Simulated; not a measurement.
# Mg3Rh: candidate structures, part 4 of 4

Aim: relax 2 candidate structures of Mg3Rh by the same steps and rank them by energy.

DFT PBE, scalar-relativistic, plane waves, PAW.

## (10) Rattled and relaxed without symmetry (candidate B)

Atoms are moved at random (σ = 0.05 Å a coordinate) and the cell is strained at random by about 1.5 %.

File input.yaml:

```yaml
crystal:
  lattice:
    - [5.149248143, 0.044338887, -0.0187003185]
    - [0.044338887, 5.1685761562, 0.0292659161]
    - [-0.0187003185, 0.0292659161, 5.2890460294]
  atoms:
    - { symbol: Mg, position: [0.0092462181, 0.5080047141, 0.2377794756] }
    - { symbol: Mg, position: [0.990301473, 0.4948131535, 0.7437610079] }
    - { symbol: Mg, position: [0.2522023206, 0.0037386037, 0.5092627813] }
    - { symbol: Mg, position: [0.7446509132, 0.0045157163, 0.5016583759] }
    - { symbol: Mg, position: [0.4936332225, 0.7445155395, 0.9999149733] }
    - { symbol: Mg, position: [0.5090165843, 0.2374801955, 0.9868154185] }
    - { symbol: Rh, position: [0.0063867046, -0.0059777931, 0.0153014234] }
    - { symbol: Rh, position: [0.4945625638, 0.5129098705, 0.5055065442] }
basis:
  ecutwfc: 420
kpoints:
  mp_grid: { grid: [4, 4, 4] }
hamiltonian:
  xc: pbe
scf:
  occupations: { method: gaussian, width: 0.1 }
output:
  forces: true
  stress: true
  eigenvalues: true
relax:
  adjacent_minimum: "off"
  f_tol: 0.015
  max_steps: 120
  cell: { stress_tol: 0.15 }
```

On the command line:

```sh
dft run input.yaml --threads 1 --pin off --max-ram 2560MiB --backend cpu --events-out ev --progress --plain --runs-dir out
```

Standard output:

```text
Warning: RAYON_NUM_THREADS=1 ignored (pool sized by the plan → 1); use --threads N
Engine: dft, x86_64-unknown-linux-gnu
Pseudopotentials: kind: paw
Pseudopotential: Mg, paw, valence charge 10, recommended cutoff 420 eV (normal), Mg.paw
Pseudopotential: Rh, paw, valence charge 17, recommended cutoff 420 eV (normal), Rh.paw
Functional definition: PBE
  parameter kappa = 0.804
  parameter beta = 0.06672455060314922
  exchange = pbe_x(kappa = kappa, mu = beta*pi^2/3)
  correlation = pbe_c(beta = beta)
Crystal: 8 atoms, lattice volume = 140.747 Å³
Basis set: ecut = 420 eV, 2763 PW (Γ), exchange–correlation on 72×72×72 points (8 copies of the dense FFT grid, shifted against one another)
Bands: 57, of which v1, the nominal top of the filled ones, is band 47 counted from 1 (46 counted from 0)
Symmetry: 1 space group operations
Space group: P1 (ITA 1), of the structure as read, at distance tolerance 5.2e-5 Å
k-points: 36 of 64 (time reversal used)
Non-local potential: Mg, projectors of the file, l = 0: 3, l = 1: 2, l = 2: 1
Non-local potential: Rh, projectors of the file, l = 0: 3, l = 1: 2, l = 2: 2, l = 3: 1
PAW form: soft (Blöchl's): semilocal exchange-correlation on the pseudo side does not see the compensation charge
PAW one-centre angular grid: Mg, 110 points (default); XC on 64 Gauss nodes
PAW one-centre angular grid: Rh, 590 points (default); XC on 64 Gauss nodes
Initial density: superposition of atomic densities (neutral atoms: chi_scale 0, normalization atom), corrected by the library's trained network
Initial wavefunctions: pseudopotential atomic-orbital guess
Functional: x = pbe(κ = 0.804, μ = 0.2195149727645171), c = pbe(β = 0.06672455060314922)
SCF iter   1: F=—  HF=-24350.147357 eV  |F-HF|=—  |Δ(HF+E_count)|=         —  Δρ=2.07e-3  dr2=6.54e-3  ethr=1.77e-3  ⟨swp⟩=7.6  Hψ=7991  notcnv=0  defer=22
preconditioner: auto → Kerker (q_TF=auto, 2.551 Å⁻¹)  [metal: Δε(μ)=0.025 eV  Ē_g=5.732 eV  σ=0.100 eV  W_gap=0.14  n_scr=32 (ndim 8)  ℏωp=17.1 eV  f_vac=0.000  D(μ)=2.41/eV (n_scr^D=18)]
SCF iter   2: F=—  HF=-24350.147155 eV  |F-HF|=—  |Δ(HF+E_count)|=   2.03e-4  Δρ=1.13e-3  dr2=2.40e-3  ethr=6.95e-6  ⟨swp⟩=2.0  Hψ=2807  notcnv=0  defer=27
SCF iter   3: F=—  HF=-24350.146519 eV  |F-HF|=—  |Δ(HF+E_count)|=   6.35e-4  Δρ=3.74e-4  dr2=4.28e-4  ethr=2.56e-6  ⟨swp⟩=2.0  Hψ=2424  notcnv=0  defer=27
SCF iter   4: F=—  HF=-24350.146447 eV  |F-HF|=—  |Δ(HF+E_count)|=   7.21e-5  Δρ=2.13e-4  dr2=7.22e-5  ethr=4.55e-7  ⟨swp⟩=2.0  Hψ=2490  notcnv=0  defer=27
SCF iter   5: F=—  HF=-24350.146442 eV  |F-HF|=—  |Δ(HF+E_count)|=   5.40e-6  Δρ=2.98e-5  dr2=1.24e-6  ethr=7.68e-8  ⟨swp⟩=3.0  Hψ=3708  notcnv=0  defer=27
SCF iter   6: F=—  HF=-24350.146442 eV  |F-HF|=—  |Δ(HF+E_count)|=   7.34e-8  Δρ=9.63e-6  dr2=1.08e-7  ethr=1.32e-9  ⟨swp⟩=2.0  Hψ=3094  notcnv=0  defer=27
SCF iter   7: F=-24350.146442 eV  HF=-24350.146442 eV  |F-HF|=4.99e-9  |Δ(HF+E_count)|=   2.30e-9  Δρ=2.25e-6  dr2=1.02e-8  ethr=1.06e-10  ⟨swp⟩=8.9  Hψ=8070  notcnv=0
SCF 1 converged in 7 iterations: F = -24350.146442 eV  dr2 = 1.02e-8
relax step   1: F+E_penalty+E_count = -24350.14644177 eV  Δ(F+E_penalty+E_count) = +0.000e0 eV  max|allowed force component| = 4.430e-1 eV/Å  Δτ_max = 0.0000 Å  P = +1.654 GPa  Ω = 140.747 Å³  (7 SCF iters, dr2 threshold 1.00e-7 eV, accepted)
Crystal: 8 atoms, lattice volume = 143.669 Å³
Basis set: ecut = 420 eV, 2831 PW (Γ), exchange–correlation on 72×72×72 points (8 copies of the dense FFT grid, shifted against one another)
Initial density: handed on by an earlier stage of this run
Initial wavefunctions: those handed on with the density
iter 1 solved again at ethr=5.44e-4 eV; its pass at ethr=3.10e-3 eV (dr2=5.11e-1 eV) is discarded
SCF iter   1: F=—  HF=-24350.335876 eV  |F-HF|=—  |Δ(HF+E_count)|=         —  Δρ=1.49e-2  dr2=5.12e-1  ethr=5.44e-4  ⟨swp⟩=1.4  Hψ=10499  notcnv=0
preconditioner: auto → Kerker (q_TF=auto, 2.542 Å⁻¹)  [metal: Δε(μ)=0.052 eV  Ē_g=5.654 eV  σ=0.100 eV  W_gap=0.28  n_scr=32 (ndim 8)  ℏωp=17.0 eV  f_vac=0.000  D(μ)=2.46/eV (n_scr^D=18)]
SCF iter   2: F=—  HF=-24350.240810 eV  |F-HF|=—  |Δ(HF+E_count)|=   9.51e-2  Δρ=8.23e-3  dr2=1.71e-1  ethr=5.44e-4  ⟨swp⟩=2.0  Hψ=2371  notcnv=0
SCF iter   3: F=—  HF=-24350.202708 eV  |F-HF|=—  |Δ(HF+E_count)|=   3.81e-2  Δρ=2.02e-3  dr2=4.70e-3  ethr=1.82e-4  ⟨swp⟩=2.0  Hψ=3124  notcnv=0  defer=2
SCF iter   4: F=—  HF=-24350.201744 eV  |F-HF|=—  |Δ(HF+E_count)|=   9.64e-4  Δρ=8.49e-4  dr2=9.94e-4  ethr=5.00e-6  ⟨swp⟩=2.1  Hψ=3466  notcnv=0  defer=2
SCF iter   5: F=—  HF=-24350.201567 eV  |F-HF|=—  |Δ(HF+E_count)|=   1.77e-4  Δρ=1.48e-4  dr2=8.31e-5  ethr=1.06e-6  ⟨swp⟩=2.0  Hψ=2479  notcnv=0  defer=2
SCF iter   6: F=—  HF=-24350.201588 eV  |F-HF|=—  |Δ(HF+E_count)|=   2.17e-5  Δρ=8.27e-5  dr2=6.85e-6  ethr=8.84e-8  ⟨swp⟩=2.0  Hψ=3000  notcnv=0  defer=2
SCF iter   7: F=-24350.201586 eV  HF=-24350.201586 eV  |F-HF|=2.18e-7  |Δ(HF+E_count)|=   2.56e-6  Δρ=1.59e-5  dr2=4.21e-7  ethr=8.51e-10  ⟨swp⟩=7.1  Hψ=9098  notcnv=0
SCF 2 converged in 7 iterations: F = -24350.201586 eV  dr2 = 4.21e-7
relax step   2: F+E_penalty+E_count = -24350.20158555 eV  Δ(F+E_penalty+E_count) = -5.514e-2 eV  max|allowed force component| = 2.866e-1 eV/Å  Δτ_max = 0.1378 Å  P = +0.014 GPa  Ω = 143.669 Å³  energy of the carried Pulay correction = -3.656e-4 eV  (7 SCF iters, dr2 threshold 8.00e-7 eV, accepted)
Crystal: 8 atoms, lattice volume = 143.283 Å³
Basis set: ecut = 420 eV, 2801 PW (Γ), exchange–correlation on 72×72×72 points (8 copies of the dense FFT grid, shifted against one another)
iter 1 solved again at ethr=1.74e-4 eV; its pass at ethr=3.10e-3 eV (dr2=1.63e-1 eV) is discarded
SCF iter   1: F=—  HF=-24350.295459 eV  |F-HF|=—  |Δ(HF+E_count)|=         —  Δρ=7.35e-3  dr2=1.63e-1  ethr=1.74e-4  ⟨swp⟩=1.3  Hψ=8834  notcnv=0
preconditioner: auto → Resta (q_TF=auto, 2.543 Å⁻¹)  ε∞=10.0  [insulator: Δε(μ)=0.123 eV  Ē_g=5.651 eV  σ=0.100 eV  W_gap=0.59  n_scr=32 (ndim 8)  ℏωp=17.0 eV  f_vac=0.000  D(μ)=2.31/eV (n_scr^D=18)  ε∞_Penn≈10.0]
SCF iter   2: F=—  HF=-24350.263385 eV  |F-HF|=—  |Δ(HF+E_count)|=   3.21e-2  Δρ=3.69e-3  dr2=3.78e-2  ethr=1.73e-4  ⟨swp⟩=1.6  Hψ=2148  notcnv=0
SCF iter   3: F=—  HF=-24350.255584 eV  |F-HF|=—  |Δ(HF+E_count)|=   7.80e-3  Δρ=7.77e-4  dr2=6.50e-4  ethr=4.02e-5  ⟨swp⟩=2.0  Hψ=2537  notcnv=0
SCF iter   4: F=—  HF=-24350.255853 eV  |F-HF|=—  |Δ(HF+E_count)|=   2.69e-4  Δρ=3.21e-4  dr2=1.30e-4  ethr=6.91e-7  ⟨swp⟩=2.0  Hψ=3458  notcnv=0
SCF iter   5: F=—  HF=-24350.255830 eV  |F-HF|=—  |Δ(HF+E_count)|=   2.30e-5  Δρ=8.07e-5  dr2=9.67e-6  ethr=1.39e-7  ⟨swp⟩=2.0  Hψ=2468  notcnv=0
SCF iter   6: F=—  HF=-24350.255828 eV  |F-HF|=—  |Δ(HF+E_count)|=   2.31e-6  Δρ=3.12e-5  dr2=9.70e-7  ethr=1.03e-8  ⟨swp⟩=2.0  Hψ=2857  notcnv=0
SCF iter   7: F=-24350.255828 eV  HF=-24350.255828 eV  |F-HF|=1.38e-8  |Δ(HF+E_count)|=   2.05e-7  Δρ=4.50e-6  dr2=3.05e-8  ethr=8.51e-10  ⟨swp⟩=6.8  Hψ=7515  notcnv=0
SCF 3 converged in 7 iterations: F = -24350.255828 eV  dr2 = 3.05e-8
relax step   3: F+E_penalty+E_count = -24350.25582786 eV  Δ(F+E_penalty+E_count) = -5.424e-2 eV  max|allowed force component| = 8.350e-3 eV/Å  Δτ_max = 0.1038 Å  P = +0.059 GPa  Ω = 143.283 Å³  energy of the carried Pulay correction = -3.177e-4 eV  (7 SCF iters, dr2 threshold 8.00e-7 eV, accepted)
Initial wavefunctions: pseudopotential atomic-orbital guess (no wavefunctions were taken with the density)
iter 1 solved again at ethr=1.53e-7 eV; its pass at ethr=3.10e-3 eV (dr2=1.44e-4 eV) is discarded
SCF iter   1: F=—  HF=-24350.255539 eV  |F-HF|=—  |Δ(HF+E_count)|=         —  Δρ=2.01e-4  dr2=1.47e-6  ethr=1.53e-7  ⟨swp⟩=3.0  Hψ=12674  notcnv=0
preconditioner: auto → Resta (q_TF=auto, 2.543 Å⁻¹)  ε∞=10.0  [insulator: Δε(μ)=0.133 eV  Ē_g=5.657 eV  σ=0.100 eV  W_gap=0.63  n_scr=32 (ndim 8)  ℏωp=17.0 eV  f_vac=0.000  D(μ)=2.37/eV (n_scr^D=18)  ε∞_Penn≈10.0]
SCF iter   2: F=—  HF=-24350.256048 eV  |F-HF|=—  |Δ(HF+E_count)|=   5.09e-4  Δρ=1.01e-4  dr2=3.61e-7  ethr=1.56e-9  ⟨swp⟩=2.0  Hψ=3054  notcnv=0
SCF iter   3: F=—  HF=-24350.256104 eV  |F-HF|=—  |Δ(HF+E_count)|=   5.60e-5  Δρ=3.91e-6  dr2=6.62e-9  ethr=3.84e-10  ⟨swp⟩=2.6  Hψ=3292  notcnv=0
iter 4 did not close the SCF: its close was put off for the readings that it lacked (scf_convergence_deferred on its scf_iter line)
SCF iter   4: F=-24350.256104 eV  HF=-24350.256104 eV  |F-HF|=1.91e-9  |Δ(HF+E_count)|=   4.73e-8  Δρ=9.08e-7  dr2=6.20e-10  ethr=7.04e-12  ⟨swp⟩=2.0  Hψ=3528  notcnv=0
iter 5 did not close the SCF: its close was put off for the readings that it lacked (scf_convergence_deferred on its scf_iter line)
SCF iter   5: F=-24350.256104 eV  HF=-24350.256104 eV  |F-HF|=7.28e-12  |Δ(HF+E_count)|=   2.10e-9  Δρ=1.90e-7  dr2=7.35e-11  ethr=1.00e-12  ⟨swp⟩=1.4  Hψ=2205  notcnv=0
SCF iter   6: F=-24350.256104 eV  HF=-24350.256104 eV  |F-HF|=3.64e-12  |Δ(HF+E_count)|=    0.00e0  Δρ=4.82e-8  dr2=4.60e-12  ethr=1.00e-12  ⟨swp⟩=3.2  Hψ=6129  notcnv=0
SCF 4 converged in 6 iterations: F = -24350.256104 eV  dr2 = 4.60e-12
relax step   4: F+E_penalty+E_count = -24350.25610376 eV  Δ(F+E_penalty+E_count) = -2.759e-4 eV  max|allowed force component| = 8.364e-3 eV/Å  Δτ_max = 0.0000 Å  P = +0.058 GPa  Ω = 143.283 Å³  stress off target by 1.32e-1 GPa  SCF on the basis re-selected at this cell (its energy is not comparable with the rows above)  (6 SCF iters)
basis re-selected at this cell: Δ(F+E_penalty+E_count) = -2.759e-4 eV, ΔP = -0.002 GPa vs the last step (what re-selecting the basis moved, of the pressure what is left beyond the Pulay correction that the steps carried, after the strain that the cell walked since its last selection, with what the two solves' SCF thresholds leave and, on support functions, any second-order correction that the steps lacked; it is no measure of the basis error at this ecutwfc). This SCF's stress stands 1.32e-1 GPa from its target on what of the cell is left free (relax.cell.stress_tol is 1.50e-1 GPa) and its largest allowed force component is 8.36e-3 eV/Å (relax.f_tol is 1.50e-2 eV/Å): within both
SCF converged after 6 iterations
Free energy (F): -24350.256104 eV
Harris-Foulkes:  -24350.256104 eV  (|F-HF|=3.64e-12)
Internal energy: -24350.244241 eV  (E = F + TS)
E sigma→0 (E₀):  -24350.250172 eV
Entropy (-TS):   -0.011863 eV (-1.483 meV/atom)
Fermi energy:    9.587918 eV
--- Per-component energies (eV) ---
  E_band       = -2450.127933
  E_kinetic    = 1603.592888
  E_local      = -13430.452519  (includes V_loc(G=0)·N_el)
  E_nonlocal   = 1287.309499
  E_hartree    = 4790.524156
  E_xc         = -617.800718
  E_vxc        = -781.508576  (∫ρ·V_xc dr)
  E_paw        = -8928.640542  (= ΣΔE_a)
  E_vpaw       = -710.119254  (= ΣTr[D̂ρ^β])
  E_aug_tail   = 0.001769  (compensation charges beyond the density's cutoff)
  E_ewald      = -9054.778774
  E_smearing   = -0.011863  (= −TS)
  E_closure    = -0.000000  (closes the sum)
  Σ components = -24350.256104   (vs F -24350.256104, Δ=0.00e0)
--- Forces (eV/Å), atoms counted from 1 ---
  atom   1  Mg    -0.00363000    -0.00194125    -0.00303509
  atom   2  Mg     0.00314720     0.00083968    -0.00384594
  atom   3  Mg     0.00219789     0.00269070     0.00219441
  atom   4  Mg    -0.00353346     0.00277601     0.00836434
  atom   5  Mg     0.00458147     0.00051447    -0.00301607
  atom   6  Mg    -0.00284291    -0.00584321    -0.00041586
  atom   7  Rh     0.00095738    -0.00093464     0.00213011
  atom   8  Rh    -0.00087752     0.00189797    -0.00237565
  max |Σ_I F_I| component: 2.60e-7 eV/Å
--- Stress (GPa, compression-positive) ---
        0.040778      -0.033559       0.030256
       -0.033559       0.047834      -0.040959
        0.030256      -0.040959       0.084819
  P = ⅓ Tr σ = 0.0578 GPa (0.578 kbar)
--- Band table (eV; the first three rows and the last of 36) ---
  k-point 0: bands = ["-67.9024", "-67.9023", "-65.9057", "-65.9031", "-65.9025", "-65.8901", "-65.8891", "-65.8890", "-35.8200", "-35.8194", "-35.8192", "-35.8188", "-35.8181", "-35.8179", "-32.7833", "-32.7822", "-32.7735", "-32.6463", "-32.6453", "-32.6451", "-32.6384", "-32.6382", "-32.6377", "-32.6179", "-32.6178", "-32.6172", "-32.6170", "-32.6168", "-32.6167", "-32.6113", "-32.6112", "-32.6109", "2.3205", "5.9880", "5.9887", "7.5516", "7.5584", "7.5600", "7.7078", "7.7093", "7.8940", "7.8955", "7.8984", "8.2397", "8.2869", "8.2873", "8.2926", "10.7950", "10.7970", "12.9967", "13.0003", "13.0288", "13.2161", "13.2437", "13.2473", "13.9118", "13.9121"]
  k-point 1: bands = ["-67.9024", "-67.9023", "-65.9046", "-65.9028", "-65.9018", "-65.8922", "-65.8891", "-65.8890", "-35.8198", "-35.8194", "-35.8191", "-35.8188", "-35.8181", "-35.8179", "-32.7813", "-32.7780", "-32.7602", "-32.6660", "-32.6452", "-32.6451", "-32.6377", "-32.6376", "-32.6350", "-32.6205", "-32.6204", "-32.6203", "-32.6160", "-32.6144", "-32.6143", "-32.6120", "-32.6118", "-32.6117", "2.6807", "5.2193", "6.2112", "7.2237", "7.4404", "7.4433", "7.4841", "7.5931", "7.5936", "7.6588", "7.8105", "8.1770", "9.0105", "9.0135", "9.2143", "10.6409", "11.3339", "11.3380", "11.8476", "11.8532", "12.7767", "13.5362", "13.5657", "14.7541", "15.4636"]
  k-point 2: bands = ["-67.9024", "-67.9024", "-65.9036", "-65.9034", "-65.8980", "-65.8964", "-65.8891", "-65.8890", "-35.8195", "-35.8195", "-35.8189", "-35.8189", "-35.8181", "-35.8180", "-32.7794", "-32.7792", "-32.7143", "-32.7128", "-32.6452", "-32.6450", "-32.6371", "-32.6370", "-32.6281", "-32.6279", "-32.6212", "-32.6212", "-32.6145", "-32.6144", "-32.6139", "-32.6137", "-32.6115", "-32.6114", "3.7187", "3.7209", "6.7872", "6.7874", "7.3190", "7.3191", "7.4932", "7.4933", "7.7851", "7.7865", "7.9122", "7.9134", "9.5131", "9.5152", "10.1366", "10.1370", "10.4118", "10.4122", "11.1621", "11.1680", "14.0563", "14.0564", "15.0243", "15.0248", "15.7295"]
  k-point 35: bands = ["-67.9024", "-67.9023", "-65.8981", "-65.8968", "-65.8966", "-65.8964", "-65.8959", "-65.8958", "-35.8194", "-35.8193", "-35.8190", "-35.8186", "-35.8181", "-35.8179", "-32.7145", "-32.7130", "-32.7130", "-32.7126", "-32.7121", "-32.7120", "-32.6334", "-32.6334", "-32.6215", "-32.6215", "-32.6206", "-32.6205", "-32.6204", "-32.6203", "-32.6158", "-32.6157", "-32.6151", "-32.6151", "5.9619", "5.9632", "5.9645", "5.9663", "5.9729", "5.9770", "6.7559", "6.7559", "7.9185", "7.9185", "7.9190", "7.9190", "8.8505", "8.8511", "8.8517", "8.8534", "8.8550", "8.8585", "16.0334", "16.0371", "16.0537", "16.0558", "16.0587", "16.0596", "17.1978"]
--- Relaxed structure (3 steps of the walk, 3 accepted, 1 SCFs on fresh bases) ---
  F+E_penalty+E_count = -24350.25610376 eV   max|allowed force component| = 8.364e-3 eV/Å   (the final SCF, on the basis selected at the relaxed cell)
  cell:  # Å, volume = 143.2827 Å³
    - [5.233583882308313, 0.0053198731109966755, -0.004354857231146163]
    - [0.005340356876150251, 5.23323429200704, 0.006128336982968548]
    - [-0.004504695918052262, 0.006300357692057289, 5.231493176945503]
  atoms:
    - { symbol: Mg, position: [0.000754269311639473, 0.5002754888197568, 0.25030591759185533] }
    - { symbol: Mg, position: [0.9992463959664635, 0.4996698574684998, 0.7503163383637436] }
    - { symbol: Mg, position: [0.2500253314124946, -0.00016448774905839078, 0.5001138981036439] }
    - { symbol: Mg, position: [0.7500948984093695, -0.00024150252242830753, 0.4991612703055231] }
    - { symbol: Mg, position: [0.49926590319170905, 0.7501870198050586, 1.0002920420377155] }
    - { symbol: Mg, position: [0.5005998040118221, 0.2502661627063677, 0.9997058701626153] }
    - { symbol: Rh, position: [-5.9605524754830764e-5, 0.00011216034861602844, -0.0001354241579115475] }
    - { symbol: Rh, position: [0.5000730033212555, 0.4998953011231878, 0.5002400876928155] }
```

Run time: 87 s. Hardware: 1 thread of AMD EPYC 7B13 (Zen 3), shared host; peak memory 0.55 GiB.

Step by step:

| step | energy from step 1 (eV/cell) | largest force component (eV/Å) | pressure (GPa) | volume (Å³) |
| --- | --- | --- | --- | --- |
| 1 | 0.0000 | 0.4430 | 1.65 | 140.75 |
| 2 | -0.0551 | 0.2866 | 0.01 | 143.67 |
| 3 | -0.1094 | 0.0083 | 0.06 | 143.28 |
| 4 | -0.1097 | 0.0084 | 0.06 | 143.28 |

Step 1 is the start. Step 4 repeats the geometry before it on a plane-wave basis chosen anew for that cell, so its energy need not be comparable with the rows above.

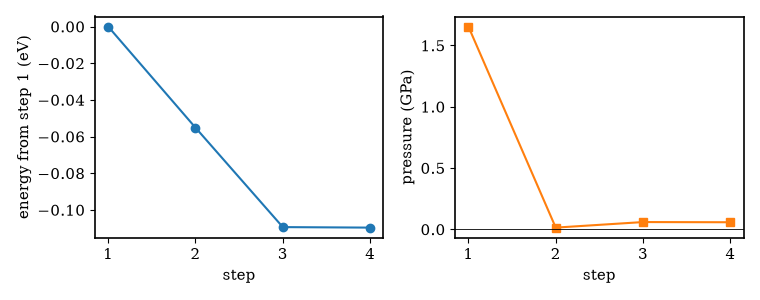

Energy and pressure along the relaxation.

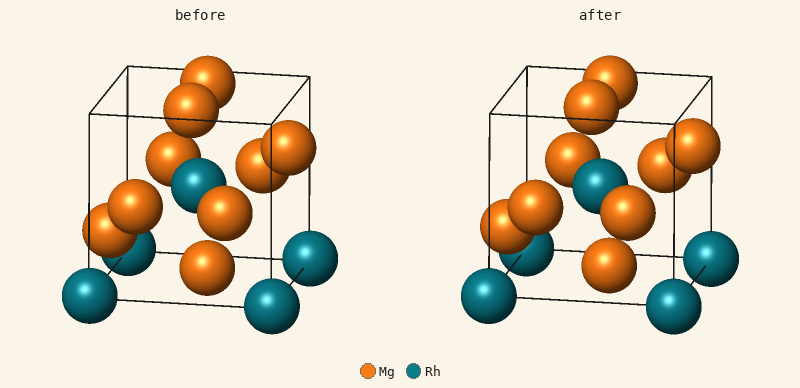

The structure before (left) and after (right) the relaxation, drawn at the same scale.

|  | before | after | change |
| --- | --- | --- | --- |
| a (Å) | 5.149 | 5.234 | +1.6 % |
| b (Å) | 5.169 | 5.233 | +1.2 % |
| c (Å) | 5.289 | 5.231 | -1.1 % |
| α (°) | 89.36 | 89.86 | +0.6 % |
| β (°) | 90.41 | 90.10 | -0.3 % |
| γ (°) | 89.02 | 89.88 | +1.0 % |
| volume (Å³/atom) | 17.59 | 17.91 | +1.8 % |
| shortest distance (Å) | 2.537 | 2.616 | +3.1 % |
| space group (0.01 Å) | P1 | C2/c | changed |

Against the unmoved cell on the same mesh the energy changed by -0.0 meV/atom and the volume by -0.3 %; the space group found is Pm-3n at a tolerance of 0.1 Å. The structure came back, so it is at least locally stable in this cell.

## (11) What came out

This closing draws on all 4 parts.

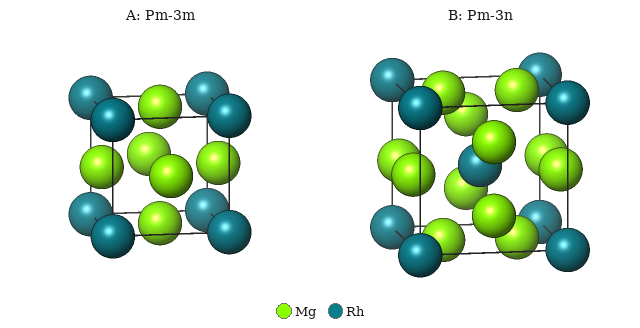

The relaxed structures, one cell each, at one scale.

Formation energies count from the elements, computed with the same settings in runs not shown here.

| candidate | start | space group at the end | atoms | volume (Å³/atom) | energy above the lowest (meV/atom) | gap on the mesh (eV) | formation energy (eV/atom) |
| --- | --- | --- | --- | --- | --- | --- | --- |
| A | Cu3Au (L1_2) type (Pm-3m, No. 221) | Pm-3m | 4 | 17.74 | 0.0 | 0.00 | -0.250 |
| B | A15 type (Pm-3n, No. 223) | Pm-3n | 8 | 17.97 | 46.6 | 0.00 | -0.203 |

A (Pm-3m) is lowest, 47 meV/atom under B. The ranking holds among these candidates alone. With -0.25 eV/atom the lowest lies under the elements, which doesn't yet make it stable against other compounds of them.
